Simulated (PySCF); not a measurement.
C2H7BF2Si2 (SMILES FB(F)/C([SiH3])=C\[SiH3])

| atom | x (Å) | y (Å) | z (Å) |
| --- | --- | --- | --- |
| F | 1.0064 | 2.1430 | 0.0840 |
| B | -0.2055 | 1.6201 | -0.0371 |
| F | -1.1535 | 2.5348 | -0.1725 |
| C | -0.5055 | 0.1087 | -0.0100 |
| Si | -2.3246 | -0.4248 | -0.0635 |
| C | 0.4887 | -0.7957 | 0.0470 |
| Si | 2.3476 | -0.4430 | 0.0686 |
| H | -3.0469 | 0.1942 | 1.0484 |
| H | -2.9075 | -0.0138 | -1.3425 |
| H | -2.3453 | -1.8847 | 0.0627 |
| H | 0.2059 | -1.8447 | 0.0763 |
| H | 2.9964 | -1.7595 | 0.0357 |
| H | 2.7294 | 0.3148 | -1.1215 |
| H | 2.7137 | 0.2503 | 1.3022 |

Geometry: GFN2-xTB.

Level of theory: PySCF 2.14.0, wB97X-D/def2-SVPD, SCF density, gas phase.

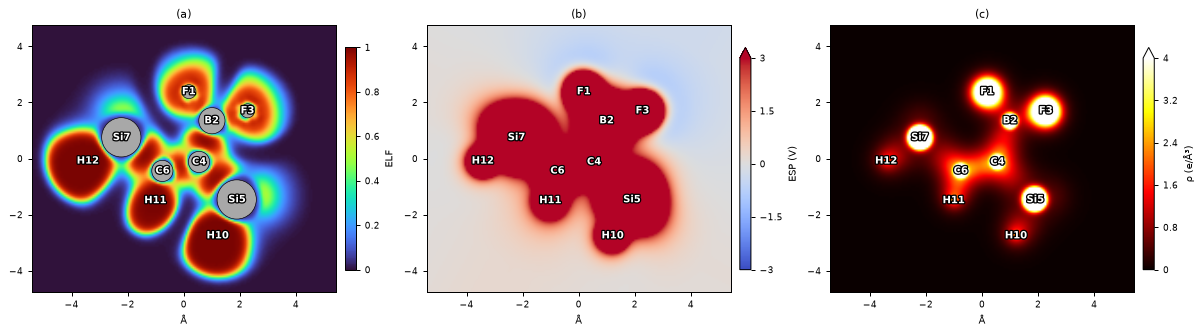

Figure 1. (a) ELF; (b) electrostatic potential; (c) electron density on the plane of atoms C4, C6 and Si7. Grey discs cover the atomic cores in the ELF map.

### Read the bonding off the picture.

- Atoms in the plane: F, B, C, Si and H.
- B–F (1.32 Å): the density is about 2.2 e/Å³ at the midpoint; the ELF peaks at about 0.85 between the atoms (a shared but strongly polarised pair).
- C–C (1.35 Å): ρ at the midpoint is about 2.2 e/Å³; the ELF peaks at about 0.90 between the atoms: a covalent bond.
- C–B (1.54 Å): ρ at the midpoint is about 1.5 e/Å³; the ELF peaks at about 1 between the atoms (a covalent bond).
- C–Si (1.89 Å): the density is about 0.94 e/Å³ at the midpoint; the ELF peaks at about 1 between the atoms, as expected for localised, covalent bonding.
- C–H (1.09 Å): ρ is about 2 e/Å³ halfway; the ELF climbs to about 1 towards the hydrogen, as it does in any bond to H; an ordinary covalent bond to hydrogen.
- The ELF also peaks beside F3 and F1, away from the bonds: lone-pair regions.
- In this plane, outside the dense part of the molecule, the potential is most negative (−0.8 V) near F3.

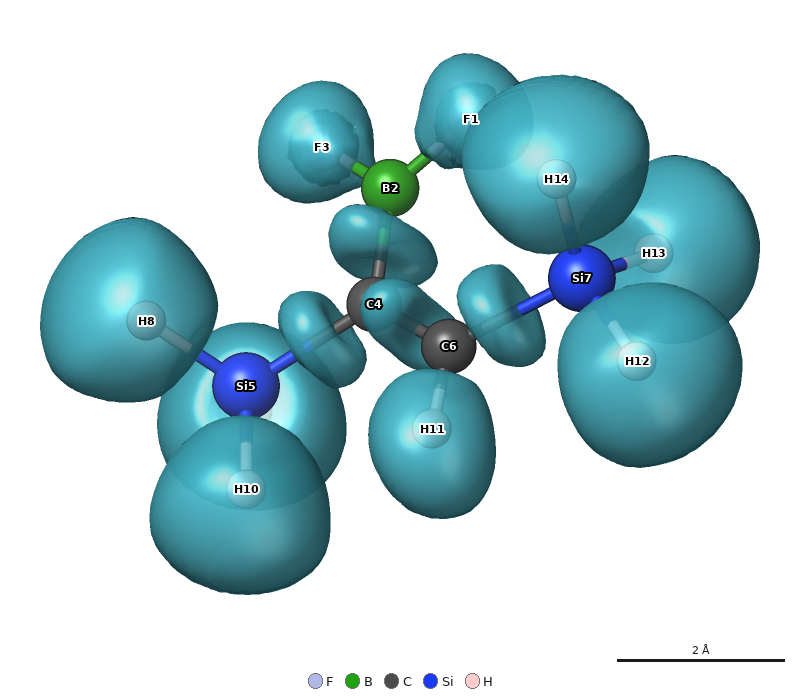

Figure 2. Isosurface of the ELF at 0.8 (cyan), seen at a tilt. Core shells and regions of very low density are left out.

### Identify the bonds, lone pairs and shells in this picture.

At this value the surface marks out one region between bonded B–C atoms (shared pairs), one region between bonded C–C atoms (shared pairs), two regions between bonded C–Si atoms (shared pairs), seven regions around hydrogen nuclei and two regions on F in which the atom's valence shell and bonds are merged.

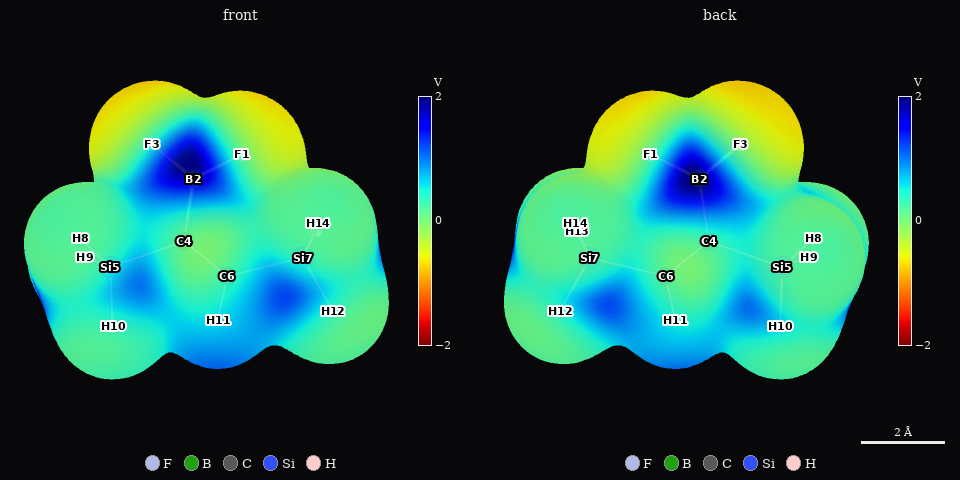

Figure 3. The electrostatic potential painted on the density surface at 0.002 e/bohr³, seen from the front and from behind; red is negative and blue positive.

### Describe the electrostatic potential map.

The most negative region (about −0.7 V) lies over F1 and F3, the most positive (about +1.9 V) over B2.

Cost: the TDDFT wB97X-D/def2-SVPD run behind this (14 atoms in its input) took 44 s of wall time on one thread of Arm Neoverse V2, with a peak memory of 0.88 GiB. The host was shared with other jobs, which can slow a run.
